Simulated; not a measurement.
Fe3Co: band-structure calculation

System: Fe3Co (P-6m2, 4 atoms in the cell).
Method: DFT PBE, scalar-relativistic, plane waves, PAW, spin-polarised.

The structure was made by a generator, so it may or may not be a known phase. Figures and captions count atoms from 1; the log counts them from 0 in places.

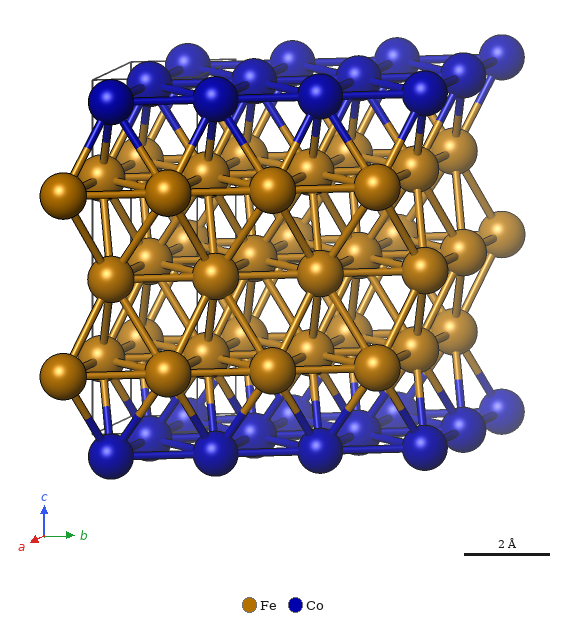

**Figure 1.** The structure as given in the input (ball-and-stick view of the cell of the calculation, repeated 3 × 4 × 1, seen slightly off an axis). An atom can appear more than once, as a periodic image. Near neighbours in the periodic cell (some may lie outside the picture): Fe has 12 Fe at 2.51 to 2.62 Å; Fe has 3 Co at 2.55 Å and 9 Fe at 2.51 to 2.62 Å; Co has 6 Co at 2.51 Å and 6 Fe at 2.55 Å.

Input
```yaml
crystal:
  lattice:
    - [2.5120221842, 0.0, 0.0]
    - [-1.2560110921, 2.1754750264, 0.0]
    - [0.0, 0.0, 8.5588857544]
  atoms:
    - { symbol: Fe, position: [0.3333333333, 0.6666666667, 0.5], spin: 2.83 }
    - { symbol: Fe, position: [0.6666666667, 0.3333333333, 0.2451706037], spin: 2.78 }
    - { symbol: Fe, position: [0.6666666667, 0.3333333333, 0.7548293963], spin: 2.78 }
    - { symbol: Co, position: [0.3333333333, 0.6666666667, 0.0], spin: 1.9 }
basis:
  ecutwfc: 420
kpoints:
  mp_grid: { grid: [24, 24, 6] }
  band_path:
    path:
      - [[0.0, 0.0, 0.0], [0.5, 0.0, 0.0], [0.33333333, 0.33333333, 0.0], [0.0, 0.0, 0.0], [0.0, 0.0, 0.5], [0.5, 0.0, 0.5], [0.33333333, 0.33333333, 0.5], [0.0, 0.0, 0.5]]
      - [[0.5, 0.0, 0.5], [0.5, 0.0, 0.0]]
      - [[0.33333333, 0.33333333, 0.5], [0.33333333, 0.33333333, 0.0]]
    npoints: 14
hamiltonian:
  xc: pbe
scf:
  occupations: { method: gaussian, width: 0.1 }
  n_extra_bands: 10
output:
  forces: true
  stress: true
  eigenvalues: true
  populations: true
  dos: { projected: true, de: 0.02, nscf_kmesh: { grid: [29, 29, 8] } }
  bader: true
  write_density: true
  write_potential: true
  elf: true
  volumetric_format: npy
magnetization:
  spin_polarized: true
checkpoint:
  read: start.run
  write: ck
  compress: false
  write_wavefunctions: false
  write_every: 100000
```

Run on 4 threads of Intel Xeon @ 2.50GHz (Skylake/Cascade Lake), 189 GiB of memory available, shared host.

Command:
```bash
dft run input.yaml --threads 4 --pin off --max-ram 8192MiB --backend cpu --events-out ev --progress --plain --runs-dir out
```

What the program printed
```
Warning: the band count 43 (scf.n_extra_bands) hosts the net moment |M| = 10.2900 μB (N_el = 65) but caps the reachable moment at 2·n_bands − N_el = 21.0000 μB, below the 46 bands that the automatic rule leaves for it — a moment growing past the seed, or the majority channel's smearing tail, pins there with fewer empty majority states than that count leaves; raise or omit scf.n_extra_bands unless the cap is intended
Warning: checkpoint.read: spin seed differs: saved 027c3d7990a8…, current 2ddd01ad1485…; the loaded state replaces the seed-built initial guess (but the starting_ns of a DFT+U solve that opens without the state's occupation matrices), so the run may converge into the producing seed's basin, or, where the symmetry group that follows from this deck's starting moments and starting_ns does not hold the saved magnetisation, lose that magnetisation at its first build. Where atoms have moved since the state was saved, this difference can also decide whether moments are moved with them. A self-consistent run of this deck without the state starts from its starting moments and, under a DFT+U term, its starting_ns
scf.n_extra_bands = 10 over 33 filled bands (N_el = 65.0): the run solves 43 bands
Engine: dft, x86_64-unknown-linux-gnu
Pseudopotentials: kind: paw
Pseudopotential: Fe, paw, valence charge 16, recommended cutoff 420 eV (normal), Fe.paw
Pseudopotential: Co, paw, valence charge 17, recommended cutoff 420 eV (normal), Co.paw
Functional definition: PBE
  parameter kappa = 0.804
  parameter beta = 0.06672455060314922
  exchange = pbe_x(kappa = kappa, mu = beta*pi^2/3)
  correlation = pbe_c(beta = beta)
Crystal: 4 atoms, lattice volume = 46.773 Å³
Basis set: ecut = 420 eV, 899 PW (Γ), exchange–correlation on 36×36×120 points (8 copies of the dense FFT grid, shifted against one another)
Bands: 43, of which v1, the nominal top of the filled ones, is band 33 counted from 1 (32 counted from 0)
Symmetry: 12 space group operations
Space group: P-6m2 (ITA 187), of the structure as read, at distance tolerance 3.6e-5 Å
Magnetic group: BNS 187.209 (UNI 1439), of the structure as read, at distance tolerance 3.6e-5 Å
k-points: 244 of 3456 (time reversal used)
Non-local potential: Fe, projectors of the file, l = 0: 3, l = 1: 2, l = 2: 3, l = 3: 1
Non-local potential: Co, projectors of the file, l = 0: 3, l = 1: 2, l = 2: 3, l = 3: 1
PAW form: soft (Blöchl's): semilocal exchange-correlation on the pseudo side does not see the compensation charge
PAW one-centre angular grid: Fe, 590 points (default); XC on 64 Gauss nodes
PAW one-centre angular grid: Co, 590 points (default); XC on 64 Gauss nodes
Initial density: read from a saved state, or passed on in memory by an earlier SCF of this step, an earlier step, the calling program or the single point that the run made first
Stability of the state it starts from, as read at its close in the collinear treatment: not read negative (Ritz values of 1 − χ₀K, real part plus size of imaginary part, from 0.43 to 0.72, by its mixing steps under the symmetry group of the SCF that read it); its run was given moments
Starting moments: Σ|m| = 10.29 μB on 4 of 4 sites; this step starts from the density that it was given
Initial wavefunctions: pseudopotential atomic-orbital guess
Functional: x = pbe(κ = 0.804, μ = 0.2195149727645171), c = pbe(β = 0.06672455060314922)
iter 1 solved again at ethr=5.22e-9 eV; its pass at ethr=3.10e-3 eV (dr2=3.39e-6 eV) is discarded
SCF iter   1: F=—  HF=-18566.979040 eV  |F-HF|=—  |Δ(HF+E_count)|=         —  Δρ=4.33e-7 (↑2.84e-7 ↓4.33e-7)  dr2=2.47e-10  dr2_m=2.87e-11  M=9.200 μB ∫|m|=9.609 μB  β_m=0.30  ethr=5.22e-9  ⟨swp⟩=4.0  Hψ=139155  notcnv=0
preconditioner: auto → none  [metal: Δε(μ)=0.001 eV  Ē_g=6.656 eV  σ=0.100 eV  W_gap=0.01  n_scr=6 (ndim 8)  ℏωp=31.2 eV  f_vac=0.000  D(μ)=5.85/eV (n_scr^D=78)]
SCF iter   2: F=-18566.979040 eV  HF=-18566.979040 eV  |F-HF|=2.78e-8  |Δ(HF+E_count)|=  2.91e-10  Δρ=3.54e-6 (↑1.22e-6 ↓3.54e-6)  dr2=2.85e-8  dr2_m=7.26e-10  M=9.200 μB ∫|m|=9.609 μB  ethr=1.00e-12  ⟨swp⟩=9.0  Hψ=119290  notcnv=0
SCF 1 converged in 2 iterations: F = -18566.979040 eV  dr2 = 2.85e-8
  greatest PAW one-centre occupation: 1.002 electrons in one spin orbital (limit 2), on the Fe atom at site 0 (counted from 0), in its partial waves of l = 1
NSCF: frozen V_eff on 129 k-points
NSCF: frozen V_eff on 425 k-points
SCF converged after 2 iterations
Magnetization: 9.2001 μB (37.1000 up, 27.9000 down)
Absolute magnetization: 9.6096 μB (∫|ρ↑−ρ↓|, with the PAW one-centre terms)
Spin contamination: 0.1413 ħ² per cell (⟨S²⟩ above its minimum at these occupations)
Per-site moments (μB) at R_I (Å): [(2.568217042222166, 1.0362091509855311), (2.523528136965122, 1.0362091509855311), (2.523528136965122, 1.0362091509855311), (1.7250680050891327, 1.0362091509855311)]
Free energy (F): -18566.979040 eV
Harris-Foulkes:  -18566.979040 eV  (|F-HF|=2.78e-8)
Internal energy: -18566.949790 eV  (E = F + TS)
E sigma→0 (E₀):  -18566.964415 eV
Entropy (-TS):   -0.029250 eV (-7.312 meV/atom)
Fermi energy:    17.801475 eV
--- Per-component energies (eV) ---
  E_band       = -925.588186
  E_kinetic    = 1501.338332
  E_local      = -9307.450913  (includes V_loc(G=0)·N_el)
  E_nonlocal   = 1115.868829
  E_hartree    = 3906.723685
  E_xc         = -510.775815
  E_vxc        = -658.031647  (∫ρ·V_xc dr)
  E_paw        = -5617.659341  (= ΣΔE_a)
  E_vpaw       = -1390.761117  (= ΣTr[D̂ρ^β])
  E_aug_tail   = 0.002401  (compensation charges beyond the density's cutoff)
  E_ewald      = -9654.996969
  E_smearing   = -0.029250  (= −TS)
  E_closure    = -0.000000  (closes the sum)
  Σ components = -18566.979040   (vs F -18566.979040, Δ=0.00e0)
--- Forces (eV/Å), atoms counted from 1 ---
  atom   1  Fe    -0.00000000    -0.00000000     0.00000000
  atom   2  Fe    -0.00000000     0.00000000    -0.00000780
  atom   3  Fe    -0.00000000    -0.00000000     0.00000780
  atom   4  Co     0.00000000    -0.00000000     0.00000000
  max |Σ_I F_I| component: 1.91e-17 eV/Å
--- Stress (GPa, compression-positive) ---
       -0.003407       0.000000       0.000000
        0.000000      -0.003407       0.000000
        0.000000       0.000000       0.036004
  P = ⅓ Tr σ = 0.0097 GPa (0.097 kbar)
--- Band table (eV; the first three rows and the last of 488) ---
  k-point 0 ↑: bands = ["-78.1369", "-70.3796", "-70.3478", "-70.3396", "-41.3182", "-41.3182", "-41.3019", "-36.4994", "-36.3917", "-36.2935", "-36.2394", "-36.2394", "-36.2080", "-36.2080", "-36.2035", "-36.2035", "9.2137", "11.2233", "11.2399", "12.8618", "14.9722", "15.0114", "15.2461", "15.3032", "15.3032", "15.4477", "15.4477", "15.4882", "15.4882", "15.7121", "15.7121", "16.1993", "16.1993", "16.7999", "16.7999", "16.8824", "16.8824", "17.1391", "17.1391", "17.1793", "23.3474", "30.8490", "30.9532"]
  k-point 1 ↑: bands = ["-78.1369", "-70.3796", "-70.3478", "-70.3396", "-41.3182", "-41.3182", "-41.3019", "-36.4997", "-36.3909", "-36.2939", "-36.2394", "-36.2394", "-36.2080", "-36.2080", "-36.2035", "-36.2035", "9.2758", "10.6818", "11.7807", "12.8392", "14.9907", "15.0896", "15.2329", "15.2996", "15.2996", "15.4411", "15.4411", "15.5047", "15.5047", "15.6982", "15.6982", "16.2296", "16.2296", "16.7146", "16.7146", "16.9477", "16.9500", "16.9500", "17.1342", "17.1342", "23.7106", "29.1532", "32.7023"]
  k-point 2 ↑: bands = ["-78.1370", "-70.3796", "-70.3477", "-70.3397", "-41.3182", "-41.3182", "-41.3019", "-36.5005", "-36.3894", "-36.2947", "-36.2394", "-36.2394", "-36.2080", "-36.2080", "-36.2035", "-36.2035", "9.4583", "10.1885", "12.2506", "12.7576", "15.0415", "15.1913", "15.2939", "15.2939", "15.3460", "15.4261", "15.4261", "15.5483", "15.5483", "15.6606", "15.6606", "16.3076", "16.3076", "16.4077", "16.5930", "16.5930", "17.0244", "17.0244", "17.1180", "17.1180", "24.6585", "27.4972", "34.5114"]
  k-point 243 ↓: bands = ["-75.9934", "-67.3441", "-67.3441", "-67.3099", "-39.3908", "-39.3892", "-39.2729", "-33.6055", "-33.6026", "-33.5864", "-33.5852", "-33.5771", "-33.5324", "-33.4323", "-33.4070", "-33.3831", "15.5220", "15.6029", "15.6067", "15.6284", "15.7916", "15.9623", "15.9975", "16.0062", "16.7359", "16.9958", "17.0721", "17.1253", "17.9949", "18.1755", "19.0406", "19.2178", "19.2512", "19.6518", "19.6771", "19.7990", "24.1691", "24.3188", "24.5321", "24.7334", "24.7992", "24.8194", "28.3108"]
--- Löwdin populations: 4 sites ---
  site symbol       q [e]    m [muB]
     0     Fe     15.7848     2.6033
     1     Fe     15.7970     2.5657
     2     Fe     15.7970     2.5657
     3     Co     16.7729     1.6979
  spilling = 0.013052 (of n_electrons = 65.000000)
--- Bader charges: 4 sites ---
  site symbol  charge [e]  shift [e]    m [muB]
     0     Fe      0.0028     0.0000     2.5413
     1     Fe      0.0457     0.0002     2.5060
     2     Fe      0.0457     0.0002     2.5060
     3     Co     -0.0942     0.0004     1.6467
  estimated error of the sums over rays = 8.6e-5 e
```

File bader_charges.tsv
```
# site	symbol	x_ang	y_ang	z_ang	partial_charge_e	electrons	volume_ang3	relative_density_drop	shared_charge_e	partial_wave_shift_e	spin_moment_mub
# quadrature_error_electrons = 8.6e-5
0	Fe	0.0000	1.4503	4.2794	0.00284	25.99716	11.91	-	0.00284	0.00000	2.54131
1	Fe	1.2560	0.7252	2.0984	0.04568	25.95432	11.63	-	0.04568	0.00018	2.50603
2	Fe	1.2560	0.7252	6.4605	0.04568	25.95432	11.63	-	0.04568	0.00018	2.50603
3	Co	0.0000	1.4503	0.0000	-0.09421	27.09421	11.60	-	-0.09421	0.00035	1.64669
```

File populations.tsv
```
# site	symbol	l	j	q_up	q_dn
# orbitals = lowdin
# n_electrons = 65.000000
# spilling = 0.013052
0	Fe	0_3S	-	0.993587	0.993866
0	Fe	0_4S	-	0.444862	0.490054
0	Fe	1_3P	-	2.998602	2.998097
0	Fe	2_3D	-	4.757002	2.108693
1	Fe	0_3S	-	0.993500	0.993817
1	Fe	0_4S	-	0.450362	0.487385
1	Fe	1_3P	-	2.998578	2.998100
1	Fe	2_3D	-	4.738882	2.136344
2	Fe	0_3S	-	0.993500	0.993817
2	Fe	0_4S	-	0.450362	0.487385
2	Fe	1_3P	-	2.998578	2.998100
2	Fe	2_3D	-	4.738882	2.136344
3	Co	0_3S	-	0.994092	0.994311
3	Co	0_4S	-	0.448783	0.500018
3	Co	1_3P	-	2.998860	2.998616
3	Co	2_3D	-	4.793684	3.044545
```

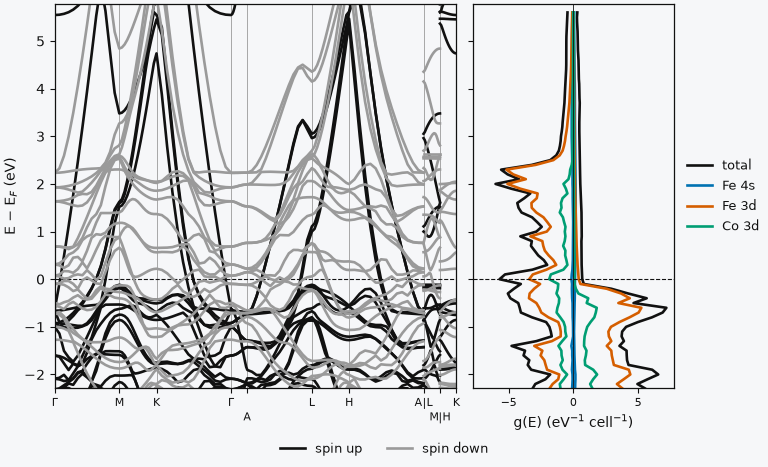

**Figure 2.** Band structure along Γ–M–K–Γ–A–L–H–A|L–M|H–K and density of states (projected on Löwdin-orthogonalised atomic shells), with energies from the Fermi level. Bands cross the Fermi level: a metal at this level of theory.

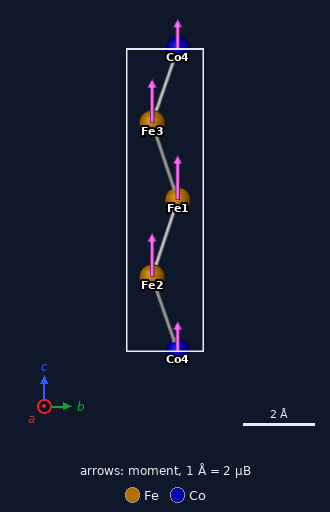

**Figure 3.** Magnetic moments of the sites as pink arrows (ball-and-stick view of the cell of the calculation, along the a axis; atoms are numbered from 1 in the order of the input); small moments hardly show. The run is collinear, so the axis drawn is arbitrary. Site moments: Fe1 (2.57 μB); Fe2, Fe3 (2.52 μB); Co4 (1.73 μB). They are counted near the atoms and needn't add up to the moment of the cell.

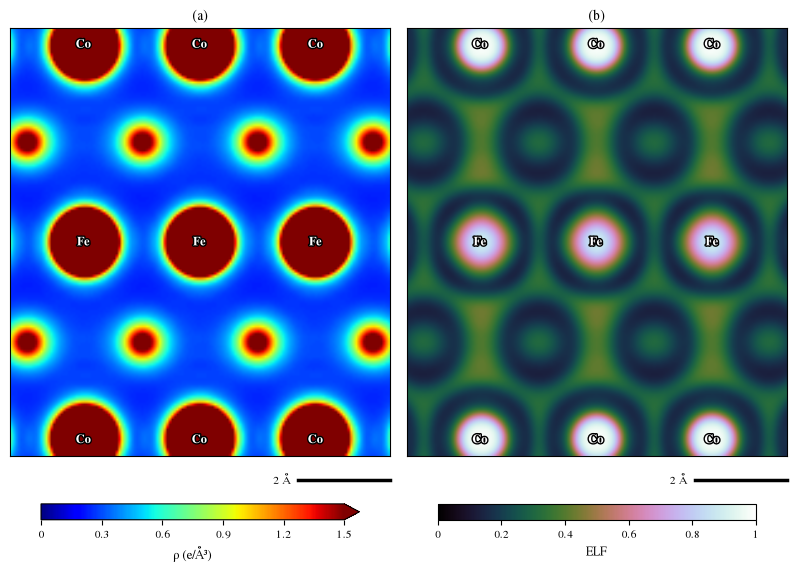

**Figure 4.** (a) valence charge density (pseudo); (b) electron localisation function on the (010) plane of the conventional cell. Atoms in the plane: Fe and Co. Fe–Fe (2.51 Å): the density is about 0.32 e/Å³ at the midpoint; the ELF is about 0.25 at the midpoint (no shared electron pair). Co–Co (2.51 Å): the density is about 0.35 e/Å³ at the midpoint; the ELF is about 0.25 at the midpoint; no shared electron pair. Away from the nuclei the density in this plane falls to 0.23 e/Å³ at its lowest. The strong features right at Fe and Co lie inside the PAW spheres (semicore, d or f shells) and say nothing about bonding. Core electrons are frozen (PAW), so the fields are smoothed inside the atomic spheres.

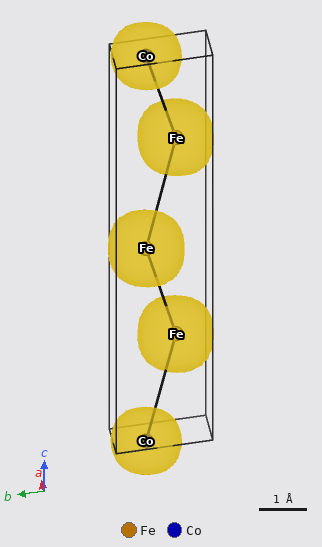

**Figure 5.** Isosurface of the magnetisation density (up minus down) at +0.15 e/Å³ (yellow), seen at an oblique angle. Sticks mark near contacts. The outline is the cell set on symmetry axes. The cell of the calculation (4 atoms) carries 9.2 μB net.

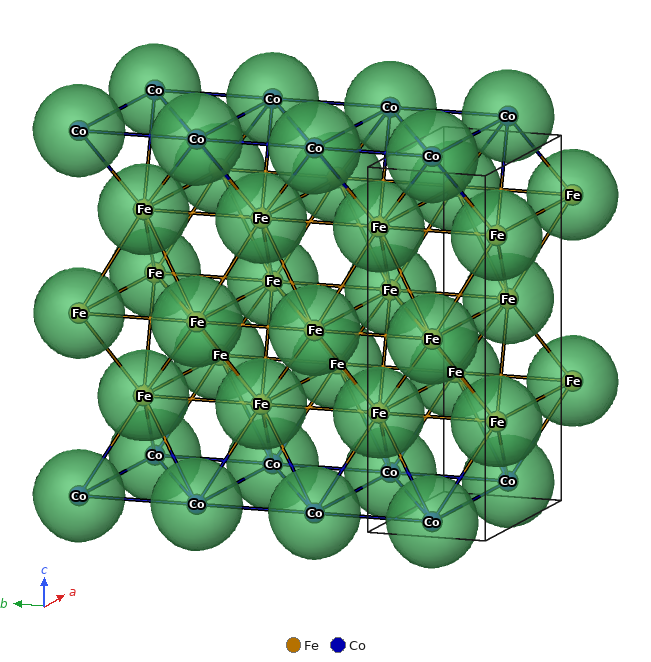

**Figure 6.** Isosurface of the valence charge density (pseudo) at 0.5 e/Å³ (green), seen at an oblique angle. Sticks mark near contacts. The outline is the cell set on symmetry axes. At this value the density breaks into separate islands; it holds about 85 % of the electrons treated as valence (semicore included). It is pinched off along the Fe–Fe (2.51 Å), Co–Co (2.51 Å), Fe–Co (2.55 Å) and Fe–Fe (2.62 Å) contacts. On the grid the lowest density along these lines, outside the cores, is 0.33 e/Å³ (Fe–Fe, 2.51 Å), 0.32 e/Å³ (Co–Co, 2.51 Å), 0.31 e/Å³ (Fe–Co, 2.55 Å) and 0.28 e/Å³ (Fe–Fe, 2.62 Å).

Summary

| quantity | value |
| --- | --- |
| outcome | converged |
| space group (tolerance 0.01 Å) | P-6m2 (187) |
| electrons treated | 65 |
| free energy | −18566.9790 eV |
| Fermi energy | 17.801 eV |
| gap on the k-point mesh | none (metallic) |
| net moment of the cell | 9.20 μB |
| integrated absolute moment | 9.61 μB |
| pressure | 0.01 GPa |
| largest force (length of the vector) | under 0.001 eV/Å |
| wall time | 1.9 min (CPU time 7 min) |
| peak memory | 0.99 GiB |

Remarks

Notes on the run: the state was not tested for a lower one.
